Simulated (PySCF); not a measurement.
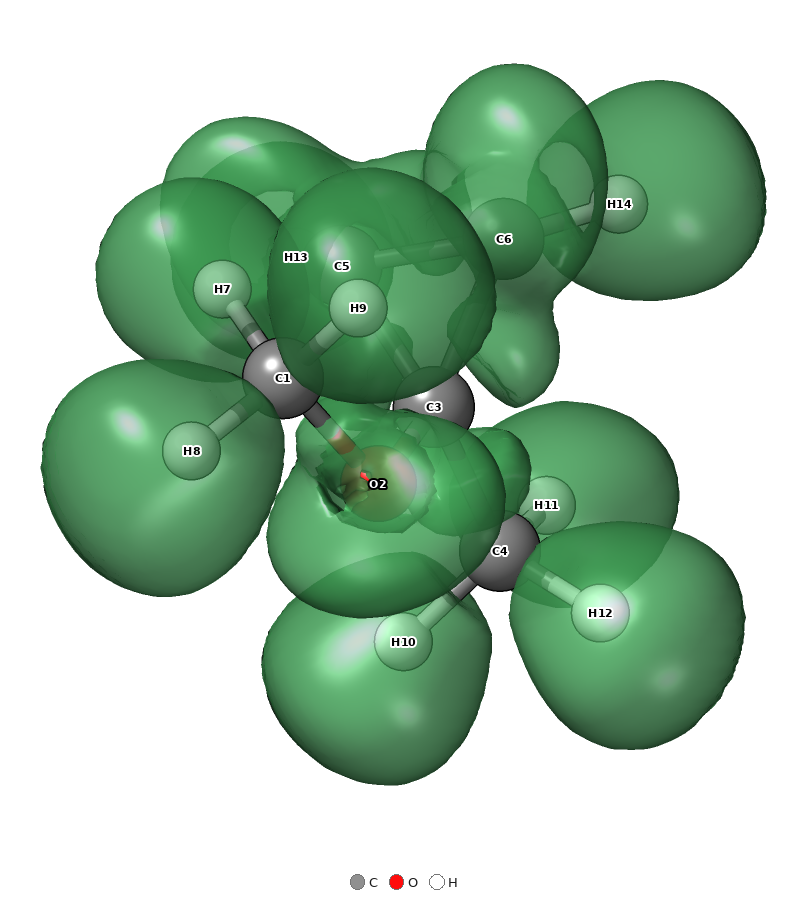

*C₅H₈O (charge −1, doublet). Isosurface of the electron localisation function at 0.75 (green), seen at an oblique angle. Core shells and regions of very low density are left out.*

Geometry: GFN2-xTB.

All numbers below come from UKS B3LYP, pcH-1 on C H O, non-relativistic, mean-field spin-orbit, GIAO in PySCF.

```xyz
14

C     2.0562    0.1189   -0.1273
O     0.9992   -0.7585    0.0556
C    -0.3310   -0.0885   -0.0348
C    -1.3141   -1.1197    0.5025
C    -0.4285    1.3673    0.1925
C    -0.6273    0.8536   -1.1330
H     1.7202    1.1295    0.1759
H     2.9043   -0.2124    0.4853
H     2.3740    0.1646   -1.1820
H    -1.0890   -1.3718    1.5431
H    -2.3274   -0.7199    0.4514
H    -1.2703   -2.0420   -0.0834
H    -1.1313    1.8532    0.8842
H    -1.5358    0.8252   -1.7520
```

Question: Describe the localisation domains.

Answer: At this value the surface marks out one region between bonded C–C atoms (shared pairs), six regions around hydrogen nuclei, one region on O in which the atom's valence shell and bonds are merged and one joined region spread over several atoms (C, H), in which their bonds and any lone pairs are merged.

Values along some short contacts:
C–O (1.39 Å): the ELF peaks at about 0.90 between the atoms; a polar covalent bond. C–C (1.44 Å): the ELF peaks at about 0.85 between the atoms; localised, covalent bonding.

Cost: the PySCF run behind this (14 atoms in its input) took 36 s of wall time on one thread of Arm Neoverse V1, with a peak memory of 0.84 GiB. The host was shared with other jobs, which can slow a run.
